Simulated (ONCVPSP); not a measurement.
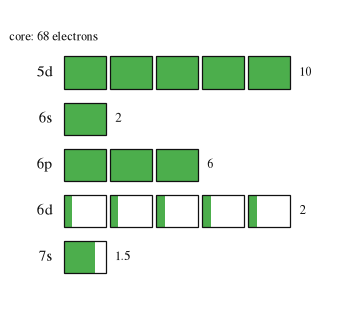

The valence shells of the reference configuration: a box for each of the 2l + 1 orbitals, shaded by the share of the shell that is filled, with the electron count at the right.

# Th: pseudopotential generation (part 1 of 2)

Thorium (Th, Z = 90), core [Xe] 4f14, reference valence 5d10 6s2 6p6 6d2 7s1.5 (an ion of charge +0.5), valence charge 22. Computed at this level: ONCV potential, revPBE, scalar-relativistic, made with ONCVPSP 4.0.1.

Input:
```
# ATOM AND REFERENCE CONFIGURATION
# atsym  z   nc   nv     iexc    psfile
  Th 90.00   12    5  -102130      upf
#
#   n    l    f
    1    0    2.00
    2    0    2.00
    2    1    6.00
    3    0    2.00
    3    1    6.00
    3    2   10.00
    4    0    2.00
    4    1    6.00
    4    2   10.00
    4    3   14.00
    5    0    2.00
    5    1    6.00
    5    2   10.00
    6    0    2.00
    6    1    6.00
    6    2    2.00
    7    0    1.50
#
# PSEUDOPOTENTIAL AND OPTIMIZATION
# lmax
    3
#
#   l,   rc,      ep,       ncon, nbas, qcut
    0    2.10    0.00    4    7    4.40
    1    2.80    0.00    5    9    4.00
    2    1.65    0.00    4    8    9.50
    3    2.90    0.04    4    8    3.80
#
# LOCAL POTENTIAL
# lloc, lpopt,  rc(5),   dvloc0
    4    5    1.35   -1.00
#
# VANDERBILT-KLEINMAN-BYLANDER PROJECTORs
# l, nproj, debl
    0    2    2.70
    1    2    3.80
    2    3    3.00
    3    2    3.30
#
# MODEL CORE CHARGE
# icmod, fcfact, rcfact
    2    0.55    0.90
#
# LOG DERIVATIVE ANALYSIS
# epsh1, epsh2, depsh
   -5.00    5.00    0.04
#
# OUTPUT GRID
# rlmax, drl
    6.00    0.01
#
# TEST CONFIGURATIONS
# ncnf
    4
# nvcnf
#   n    l    f
    5
    5    2   10.00
    6    0    2.00
    6    1    6.00
    6    2    2.00
    7    0    2.00
#
    5
    5    2   10.00
    6    0    2.00
    6    1    6.00
    6    2    2.00
    7    0    1.00
#
    5
    5    2   10.00
    6    0    2.00
    6    1    6.00
    6    2    2.00
    7    0    0.00
#
    6
    5    2   10.00
    6    0    2.00
    6    1    6.00
    6    2    2.00
    7    0    0.00
    7    1    2.00
#
```

Hardware: 1 CPU thread, shared host.

Command:
```bash
oncvpsp.x < Th.dat > Th.out
```

The program's output (extracts):
```
ONCVPSP  (Optimized Norm-Conservinng Vanderbilt PSeudopotential)
scalar-relativistic version 4.0.1

#   n    l    f        energy (Ha)
    1    0    2.00    -4.0449653E+03
    2    0    2.00    -7.5015494E+02
    2    1    6.00    -6.2740427E+02
    3    0    2.00    -1.8809307E+02
    3    1    6.00    -1.5383891E+02
    3    2   10.00    -1.2321657E+02
    4    0    2.00    -4.7374379E+01
    4    1    6.00    -3.6181065E+01
    4    2   10.00    -2.4604177E+01
    4    3   14.00    -1.2209909E+01
    5    0    2.00    -1.0514777E+01
    5    1    6.00    -7.1084480E+00
    5    2   10.00    -3.4454137E+00
    6    0    2.00    -1.7902419E+00
    6    1    6.00    -9.6202899E-01
    6    2    2.00    -2.1050344E-01
    7    0    1.50    -2.4991397E-01

Reference configufation results
  iterations    23
  all-electron total energy (Ha)   -2.64480084D+04

Begin loop to  construct optimized pseudo wave functions
and semi-local pseudopoentials for all angular momenta

Calculating optimized projector #   1

 for l=   0

    Fraction of norm inside rc  0.877071
    Optimizing pswf for qcut=   4.40 a_B^-1,  ecut=   9.70 Ha
    Residual kinetic energy error=  1.01D-03 Ha

    Energy error per electron        Cutoff
         Ha          eV             Ha
         0.01000     0.27211        7.31
         0.00100     0.02721        9.86
         0.00010     0.00272       25.81
         0.00001     0.00027       31.84

Calculating optimized projector #   2

 for l=   0

    Fraction of norm inside rc  0.060572
    Optimizing pswf for qcut=   4.40 a_B^-1,  ecut=   9.70 Ha
    Residual kinetic energy error=  5.69D-04 Ha

    Energy error per electron        Cutoff
         Ha          eV             Ha
         0.01000     0.27211        6.40
         0.00100     0.02721        9.10
         0.00010     0.00272       16.73
         0.00001     0.00027       31.41

   Wellstate for l =  1  n =  9
     eigenvalue =   2.8380
     asymptotic potential =   3.3380
     half-point radius =  4.4161

Calculating optimized projector #   1

 for l=   1

    Fraction of norm inside rc  0.919956
    Optimizing pswf for qcut=   3.99 a_B^-1,  ecut=   7.97 Ha
    Residual kinetic energy error=  1.69D-04 Ha

    Energy error per electron        Cutoff
         Ha          eV             Ha
         0.01000     0.27211        3.20
         0.00100     0.02721        4.40
         0.00010     0.00272       11.87
         0.00001     0.00027       32.10

Calculating optimized projector #   2

 for l=   1

    Fraction of norm inside rc  0.171503
    Optimizing pswf for qcut=   3.99 a_B^-1,  ecut=   7.97 Ha
    Residual kinetic energy error=  4.80D-03 Ha

    Energy error per electron        Cutoff
         Ha          eV             Ha
         0.01000     0.27211        6.88
         0.00100     0.02721       14.30
         0.00010     0.00272       38.44
         0.00001     0.00027       43.68

   Wellstate for l =  2  n =  8
     eigenvalue =   2.7895
     asymptotic potential =   3.2895
     half-point radius =  3.6372

Calculating optimized projector #   1

 for l=   2

    Fraction of norm inside rc  0.973203
    Optimizing pswf for qcut=   9.49 a_B^-1,  ecut=  45.07 Ha
    Residual kinetic energy error=  2.27D-06 Ha

    Energy error per electron        Cutoff
         Ha          eV             Ha
         0.01000     0.27211       29.34
         0.00100     0.02721       34.83
         0.00010     0.00272       39.08
         0.00001     0.00027       42.81

Calculating optimized projector #   2

 for l=   2

    Fraction of norm inside rc  0.079063
    Optimizing pswf for qcut=   9.49 a_B^-1,  ecut=  45.07 Ha
    Residual kinetic energy error=  1.62D-06 Ha

    Energy error per electron        Cutoff
         Ha          eV             Ha
         0.01000     0.27211       24.92
         0.00100     0.02721       32.09
         0.00010     0.00272       37.41
         0.00001     0.00027       41.96

Calculating optimized projector #   3

 for l=   2

    Fraction of norm inside rc  0.095055
    Optimizing pswf for qcut=   9.49 a_B^-1,  ecut=  45.07 Ha
    Residual kinetic energy error=  8.63D-06 Ha

    Energy error per electron        Cutoff
         Ha          eV             Ha
         0.01000     0.27211       28.04
         0.00100     0.02721       34.98
         0.00010     0.00272       40.55
         0.00001     0.00027       44.79

WARNING wellstate: localized bound state found for n= 5 l= 3
WARNING this state with energy -0.24374658
WARNING will be used for the first projector

   Wellstate for l =  3  n =  9
     eigenvalue =   3.0563
     asymptotic potential =   3.5563
     half-point radius =  5.3991

Calculating optimized projector #   1

 for l=   3

    Fraction of norm inside rc  0.935953
    Optimizing pswf for qcut=   3.79 a_B^-1,  ecut=   7.20 Ha
    Residual kinetic energy error=  6.47D-02 Ha

    Energy error per electron        Cutoff
         Ha          eV             Ha
         0.01000     0.27211       21.41
         0.00100     0.02721       32.37
         0.00010     0.00272       42.01
         0.00001     0.00027       63.79

Calculating optimized projector #   2

 for l=   3

    Fraction of norm inside rc  0.150033
    Optimizing pswf for qcut=   3.79 a_B^-1,  ecut=   7.20 Ha
    Residual kinetic energy error=  7.50D-01 Ha

    Energy error per electron        Cutoff
         Ha          eV             Ha
         0.01000     0.27211       36.55
         0.00100     0.02721       42.67
         0.00010     0.00272       54.33
         0.00001     0.00027       83.45

Construct Vanderbilt / Kleinmman-Bylander projectors

B matrix Hermiticity error, ll=   0
   1   2    1.5673E-04

  Orthonormal projector coefficients  1.2265E+01  1.5317E+00

B matrix Hermiticity error, ll=   1
   1   2    3.3859E-04

  Orthonormal projector coefficients  9.5522E+00  1.2736E+00

B matrix Hermiticity error, ll=   2
   1   2    5.7267E-04
   1   3    1.0744E-03
   2   3   -1.9823E-04

  Orthonormal projector coefficients  3.2037E+00 -7.0319E-01 -1.8791E-01

B matrix Hermiticity error, ll=   3
   1   2   -2.7679E-04

  Orthonormal projector coefficients -2.4475E+01 -3.2780E+00

Model core correction analysis
  based on d2Exc/dn_idn_j

d2excae - all-electron derivatives

   -2.596959D-02   -9.303121D-03   -4.505121D-03   -1.109507D-03
   -1.033133D-03
   -9.302894D-03   -2.521523D-02   -1.994303D-02   -5.835967D-03
   -1.648329D-03
   -4.505040D-03   -1.994304D-02   -2.149788D-02   -1.121462D-02
   -3.161509D-03
   -1.109501D-03   -5.835813D-03   -1.121440D-02   -1.799620D-02
   -1.642788D-02
   -1.033141D-03   -1.647957D-03   -3.160139D-03   -1.642473D-02
   -2.547032D-02

d2excps - pseudofunction derivatives with no core correction

   -3.840838D-02   -1.411681D-02   -8.023056D-03   -1.962182D-03
   -1.647164D-03
   -1.411676D-02   -2.424816D-02   -1.975472D-02   -6.129225D-03
   -1.472005D-03
   -8.023121D-03   -1.975490D-02   -2.011995D-02   -1.094496D-02
   -3.272644D-03
   -1.962233D-03   -6.129125D-03   -1.094470D-02   -1.806049D-02
   -1.644150D-02
   -1.647199D-03   -1.471628D-03   -3.271276D-03   -1.643837D-02
   -2.544919D-02

rms 2nd derivative error    3.041996E-03

amplitude prefactor, scale prefactor
    6.5103    1.3203

d2excps - pseudofunction derivatives with core correction

   -2.558858D-02   -1.200492D-02   -7.030921D-03   -1.158085D-03
   -1.301058D-03
   -1.200476D-02   -2.389990D-02   -1.961873D-02   -6.058746D-03
   -1.399214D-03
   -7.030923D-03   -1.961885D-02   -2.008430D-02   -1.092260D-02
   -3.237861D-03
   -1.158081D-03   -6.058632D-03   -1.092234D-02   -1.799559D-02
   -1.642666D-02
   -1.301069D-03   -1.398824D-03   -3.236491D-03   -1.642353D-02
   -2.543695D-02

rms 2nd derivative error    1.131341E-03

Pseudoatom total energy -177.597791

Diagnostic tests using Vanderbilt-Kleinman-Bylander pseudopotentials
  1 or more projectors used as specified by nproj input data

   l    rcore       rmatch      e in        delta e   norm test  slope test

   0   2.1018034   2.1656188  -1.7902419  -0.0000008   1.0001392   1.0001425
   0   2.1018034   2.1656188  -0.2499140   0.0000032   1.0000431   1.0000379

   1   2.8008843   2.8859253  -0.9620290  -0.0000004   1.0000349   1.0000358
   1   2.8008843   2.8859253   2.8379710   0.0000019   1.0000957   1.0000957

   2   1.6545232   1.7047581  -3.4454137  -0.0000069   1.0003181   1.0003204
   2   1.6545232   1.7047581  -0.2105034   0.0000182   1.0000934   1.0000669
   2   1.6545232   1.7047581   2.7894966   0.0000696   1.0004297   1.0004297

   3   2.9032408   2.9913895  -0.2437466  -0.0000022   0.9999124   0.9999117
   3   2.9032408   2.9913895   3.0562534   0.0000387   1.0000272   1.0000272

 Testing for bound ghosts
   n   l    E NL Schr. Eq   E Basis Diag.   E Cutoff

       0                       -5.280696     42.95  WARNING - GHOST(-)
   1   0       -1.790243       -1.790238     42.95
   2   0       -0.249911       -0.217108     42.95

   2   1       -0.962029       -0.962028     50.61

   3   2       -3.445421       -3.445420    163.07
   4   2       -0.210485       -0.162771    163.07

       3                      -15.011390     46.26  WARNING - GHOST(-)
   4   3       -0.243749       -0.243654     46.26

 Testing for highly-localized positive-energy ghosts
       l    <radius>/rc     E Basis Diag.   E Cutoff

       1        0.360809        1.242748     50.61  WARNING - GHOST(+)

Test configuration 0

   n   l     f        eae           eps        diff
   1   0  2.0000-4044.96530811
   2   0  2.0000 -750.15494221
   2   1  6.0000 -627.40427499
   3   0  2.0000 -188.09306587
   3   1  6.0000 -153.83891203
   3   2 10.0000 -123.21656783
   4   0  2.0000  -47.37437921
   4   1  6.0000  -36.18106525
   4   2 10.0000  -24.60417675
   4   3 14.0000  -12.20990896
   5   0  2.0000  -10.51477668
   5   1  6.0000   -7.10844803
   5   2 10.0000   -3.44541367   -3.44542056   -6.90D-06
   6   0  2.0000   -1.79024188   -1.79024264   -7.61D-07
   6   1  6.0000   -0.96202899   -0.96202942   -4.33D-07
   6   2  2.0000   -0.21050344   -0.21048527    1.82D-05
   7   0  1.5000   -0.24991397   -0.24991082    3.16D-06

    Total energies and differences
      AE_ref= -2.64480084D+04  AE_tst= -2.64480084D+04  dif=  0.00D+00
      PS_ref= -1.77597791D+02  PS_tst= -1.77597791D+02  dif=  2.13D-12
      PSP excitation error= -2.13D-12

Test configuration 1

   n   l     f        eae           eps        diff
   1   0  2.0000-4044.85892398
   2   0  2.0000 -750.04896401
   2   1  6.0000 -627.29829585
   3   0  2.0000 -187.98704243
   3   1  6.0000 -153.73288733
   3   2 10.0000 -123.11057175
   4   0  2.0000  -47.26832532
   4   1  6.0000  -36.07501694
   4   2 10.0000  -24.49813990
   4   3 14.0000  -12.10386920
   5   0  2.0000  -10.40878046
   5   1  6.0000   -7.00249745
   5   2 10.0000   -3.33961230   -3.33957926    3.30D-05
   6   0  2.0000   -1.68456072   -1.68445071    1.10D-04
   6   1  6.0000   -0.85624936   -0.85624401    5.35D-06
   6   2  2.0000   -0.11203193   -0.11202828    3.65D-06
   7   0  2.0000   -0.16046418   -0.16045358    1.06D-05

    Total energies and differences
      AE_ref= -2.64480084D+04  AE_tst= -2.64481107D+04  dif= -1.02D-01
      PS_ref= -1.77597791D+02  PS_tst= -1.77700157D+02  dif= -1.02D-01
      PSP excitation error=  3.48D-05

Test configuration 2

   n   l     f        eae           eps        diff
   1   0  2.0000-4045.08128167
   2   0  2.0000 -750.27045368
   2   1  6.0000 -627.51978611
   3   0  2.0000 -188.20861160
   3   1  6.0000 -153.95445821
   3   2 10.0000 -123.33208498
   4   0  2.0000  -47.48993443
   4   1  6.0000  -36.29660998
   4   2 10.0000  -24.71970595
   4   3 14.0000  -12.32544026
   5   0  2.0000  -10.63019163
   5   1  6.0000   -7.22378464
   5   2 10.0000   -3.56053675   -3.56058797   -5.12D-05
   6   0  2.0000   -1.90499550   -1.90511493   -1.19D-04
   6   1  6.0000   -1.07648715   -1.07648466    2.48D-06
   6   2  2.0000   -0.31592694   -0.31589383    3.31D-05
   7   0  1.0000   -0.34419417   -0.34420448   -1.03D-05

    Total energies and differences
      AE_ref= -2.64480084D+04  AE_tst= -2.64478601D+04  dif=  1.48D-01
      PS_ref= -1.77597791D+02  PS_tst= -1.77449444D+02  dif=  1.48D-01
      PSP excitation error= -5.05D-05

Test configuration 3

   n   l     f        eae           eps        diff
   1   0  2.0000-4045.33860485
   2   0  2.0000 -750.52669578
   2   1  6.0000 -627.77602240
   3   0  2.0000 -188.46488190
   3   1  6.0000 -154.21072637
   3   2 10.0000 -123.58829642
   4   0  2.0000  -47.74614819
   4   1  6.0000  -36.55278603
   4   2 10.0000  -24.97583772
   4   3 14.0000  -12.58157331
   5   0  2.0000  -10.88584213
   5   1  6.0000   -7.47916793
   5   2 10.0000   -3.81528505   -3.81544289   -1.58D-04
   6   0  2.0000   -2.15804077   -2.15841543   -3.75D-04
   6   1  6.0000   -1.32731057   -1.32726630    4.43D-05
   6   2  2.0000   -0.54451098   -0.54444908    6.19D-05

    Total energies and differences
      AE_ref= -2.64480084D+04  AE_tst= -2.64474168D+04  dif=  5.92D-01
      PS_ref= -1.77597791D+02  PS_tst= -1.77005922D+02  dif=  5.92D-01
      PSP excitation error= -2.17D-04

Test configuration 4

   n   l     f        eae           eps        diff
   1   0  2.0000-4044.95489797
   2   0  2.0000 -750.14425062
   2   1  6.0000 -627.39351953
   3   0  2.0000 -188.08265552
   3   1  6.0000 -153.82849489
   3   2 10.0000 -123.20612296
   4   0  2.0000  -47.36407058
   4   1  6.0000  -36.17073785
   4   2 10.0000  -24.59383159
   4   3 14.0000  -12.19957690
   5   0  2.0000  -10.50433391
   5   1  6.0000   -7.09782326
   5   2 10.0000   -3.43444952   -3.43274055    1.71D-03
   6   0  2.0000   -1.77938757   -1.77757299    1.81D-03
   6   1  6.0000   -0.94913339   -0.94712662    2.01D-03
   6   2  2.0000   -0.18258819   -0.18142124    1.17D-03
   7   1  2.0000   -0.08647859   -0.08664793   -1.69D-04

    Total energies and differences
      AE_ref= -2.64480084D+04  AE_tst= -2.64478668D+04  dif=  1.42D-01
      PS_ref= -1.77597791D+02  PS_tst= -1.77457740D+02  dif=  1.40D-01
      PSP excitation error=  1.59D-03
```

(Continued in part 2.) Outcome of the run: generated, with a ghost state.

The ONCVPSP run behind this took 6.2 s (wall time) on one thread (processor not recorded).
